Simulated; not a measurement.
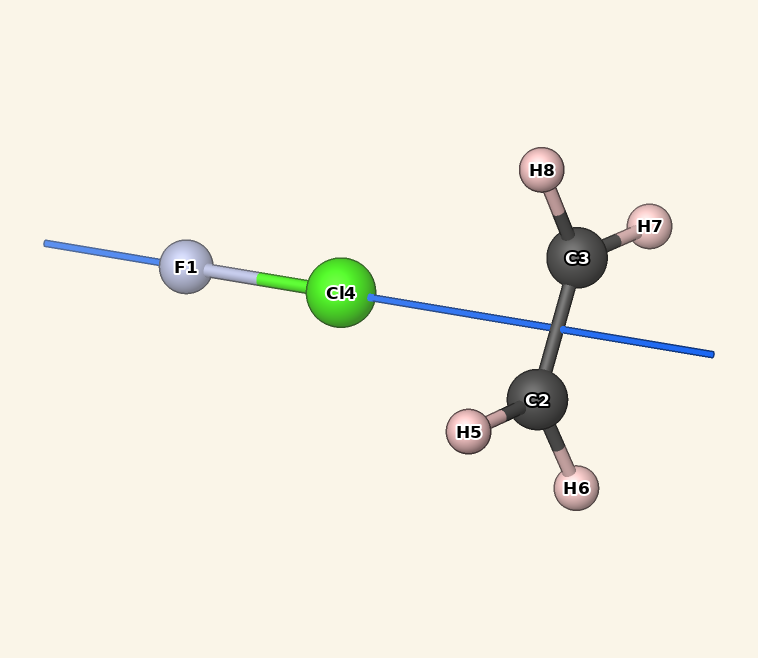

A line through the centre of mass is drawn in. Distant atoms are faded towards the background colour. Computed geometry: PBE-D4/def2-SVP optimisation. No frequency run is at hand to confirm it as a minimum.

Is the line a proper rotation axis of the structure, and of what order?

Yes, a C2 axis. A turn by 180° leaves F1, Cl4 in place and moves C2 ↔ C3; H5 ↔ H7; H6 ↔ H8. The point group is C2v.

Run time: the run behind this (8 atoms in its input) needed 24 s (wall time) on 2 threads of Arm Neoverse V2. The host was shared with other jobs. The program was a development build.
